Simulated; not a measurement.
## Electronic structure of BFH$_{2}$O···SiH$_{4}$ in real space

The calculation's input:

```
crystal:
  periodic: [false, false, false]
  atoms:
    - { symbol: B, position_ang: [0.071184, -0.471522, -0.063192] }
    - { symbol: H, position_ang: [-0.009809, -0.827241, 1.073448] }
    - { symbol: F, position_ang: [1.275684, -0.233483, -0.592571] }
    - { symbol: O, position_ang: [-1.006415, -0.312918, -0.888946] }
    - { symbol: H, position_ang: [-1.83522, -0.533016, -0.421793] }
    - { symbol: Si, position_ang: [0.040999, 2.45987, 1.108188] }
    - { symbol: H, position_ang: [0.867488, 3.052374, 2.211795] }
    - { symbol: H, position_ang: [0.742849, 2.640705, -0.200104] }
    - { symbol: H, position_ang: [-1.291061, 3.147023, 1.06549] }
    - { symbol: H, position_ang: [-0.154398, 1.019808, 1.365985] }
basis:
  gaussian: { orbitals: "6-31G*" }
hamiltonian:
  xc: pbe
  dispersion: d4
relax:
  f_tol: 0.03
  max_steps: 50
output:
  orbitals: {}
```

Run with:

```sh
dft run input.yaml --threads 1 --pin off --max-ram 2048MiB --backend cpu --events-out ev --progress --plain --runs-dir out
```

The fields are those of the run's last geometry, not of the input's.

These are results of an electronic-structure code, RKS PBE-D4/6-31G*, not measurements.

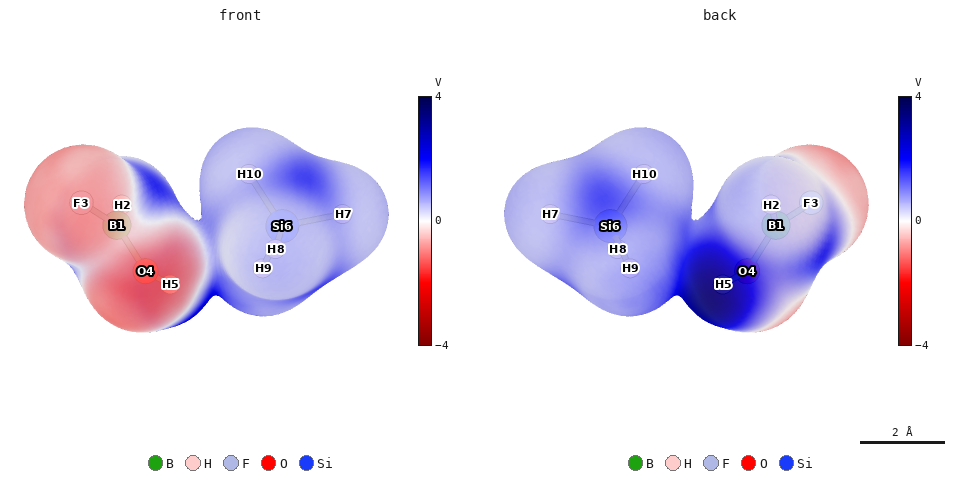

Figure 1. The molecular electrostatic potential painted on the density surface at 0.004 e/bohr³, seen from the front and from behind; red is negative and blue positive.

Which sites attract a positive test charge, and which a negative one?

A positive charge is drawn to the negative regions and a negative charge to the positive ones. The most negative region (about −1.3 V) lies over O4, the most positive (about +3.4 V) over H5. O4 is a likely acceptor of a hydrogen bond.

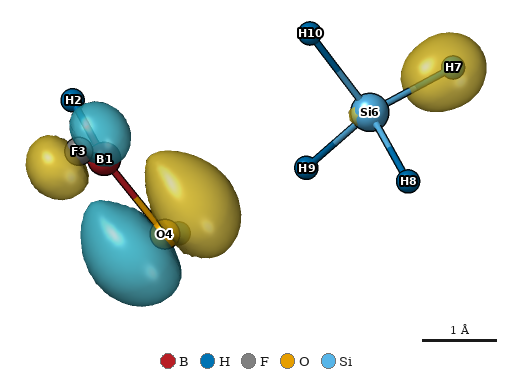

Figure 2. The HOMO−1 at ±0.2 Å⁻³ᐟ² (yellow and cyan are the two phases), seen at a tilt.

What is the character of this orbital?

It lies mainly on O4 (about 55 %), F3 (about 15 %), Si6 (about 10 %), H7 (about 10 %) and B1 (about 10 %). Its energy is −8.23 eV.

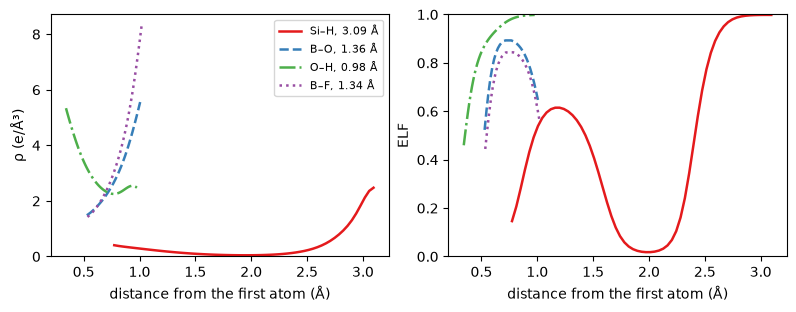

Figure 3. Electron density and ELF along straight lines between neighbouring atoms. The curves leave out the atomic cores.

What can be read from the curves?

Si6···H5 (3.09 Å): the density falls to about 0.04 e/Å³ on the way; the ELF dips to about 0 between them; a non-bonded, intermolecular contact.
B–O (1.36 Å): ρ is about 2.1 e/Å³ halfway; the ELF peaks at about 0.90 between the atoms, as expected for a short, strongly polar bond.
O–H (0.98 Å): ρ is about 3.5 e/Å³ halfway; the ELF climbs to about 1 towards the hydrogen, as it does in any bond to H: an ordinary covalent bond to hydrogen.
B–F (1.34 Å): ρ at the midpoint is about 2.1 e/Å³; the ELF peaks at about 0.85 between the atoms; a polar covalent bond.

The PBE-D4/6-31G* relaxation behind this (10 atoms in its input) needed 1.8 min of wall time on one thread of Arm Neoverse V1, with a peak memory of 0.16 GiB. The host was shared, and the program was a development build.
